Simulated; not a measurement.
# Match the bands to the compounds

SiS₂ and SiSe₂ in single layers of one structure, both calculated with the PBE functional and spin–orbit coupling. They differ in one element alone, S and Se, which stand in one column of the periodic table. Each panel has its zero at its own valence-band top.

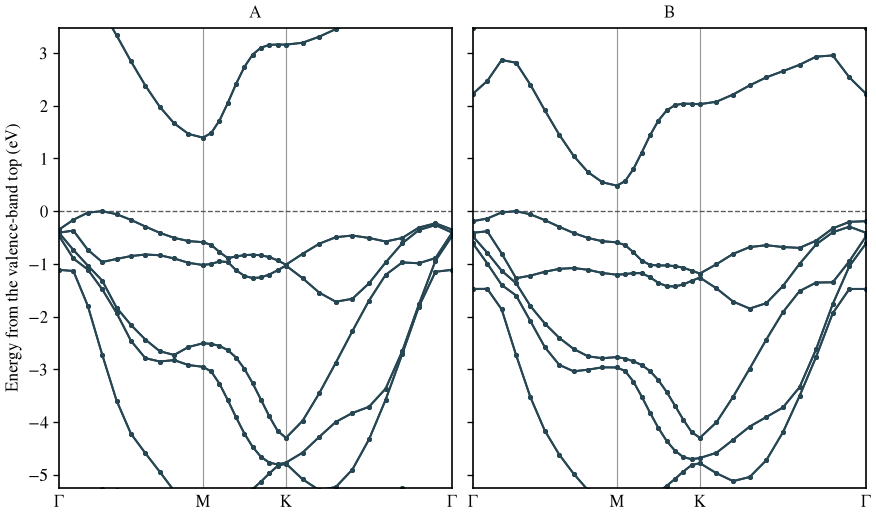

**Which panel shows which compound? The gap falls down the column in these runs.**

A is SiS₂ and B is SiSe₂.

| compound | a (Å) | gap on the path (eV) | kind | valence top | conduction bottom |
| --- | --- | --- | --- | --- | --- |
| SiS₂ | 3.30 | 1.40 | indirect | between Γ and M (about 30 % of the way from Γ) | M |
| SiSe₂ | 3.51 | 0.48 | indirect | between Γ and M (about 30 % of the way from Γ) | M |

Both gaps are indirect on this path. Spin–orbit coupling is included.

Measured cost of the runs behind these results (SCF and bands, PBE, spin-orbit, 3 atoms, k-mesh 9×9×1, cutoff 420 eV), all on 4 threads of Arm Neoverse V1, shared host:

| formula | wall time |
| --- | --- |
| SiS2 | 15 s |
| SiSe2 | 33 s |
